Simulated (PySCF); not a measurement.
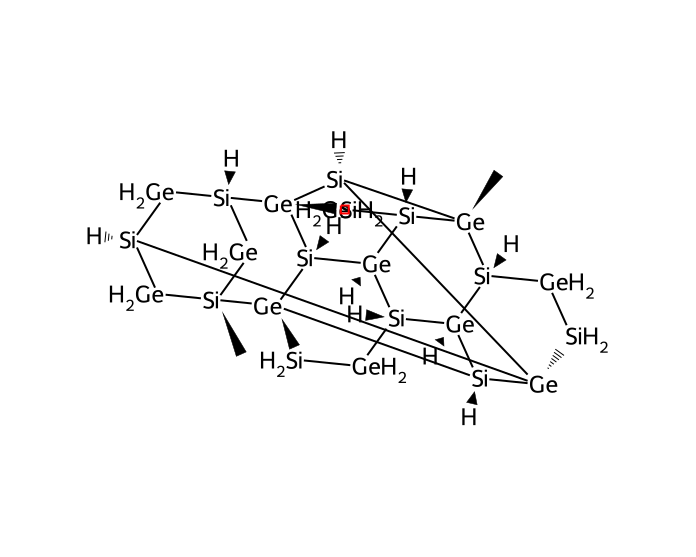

(Drawn from a calculation with PySCF.)

Skeletal drawing of a molecule.

**Write the SMILES.**

C[Si@@]12[GeH2][Si@H]3[GeH2][Si@@H]([GeH2]1)[Ge@]14[SiH2][GeH2][Si@H]5[Ge@@H]6[Si@H]7[GeH2][SiH2][Ge@]2([Si@@H]2[Ge@H]7[Si@H]7[GeH2][SiH2][Ge@@]32[Si@@H]1[Ge@]75[CH3])[Si@@H]64

**Give the formula, hydrogens included.**

C2H34Ge12Si12.

Timing: the PySCF run behind this (60 atoms in its input) took 6.8 min (wall time) on 8 threads of Arm Neoverse V1, with a peak memory of 4.2 GiB. The host was shared, so the time is rough.
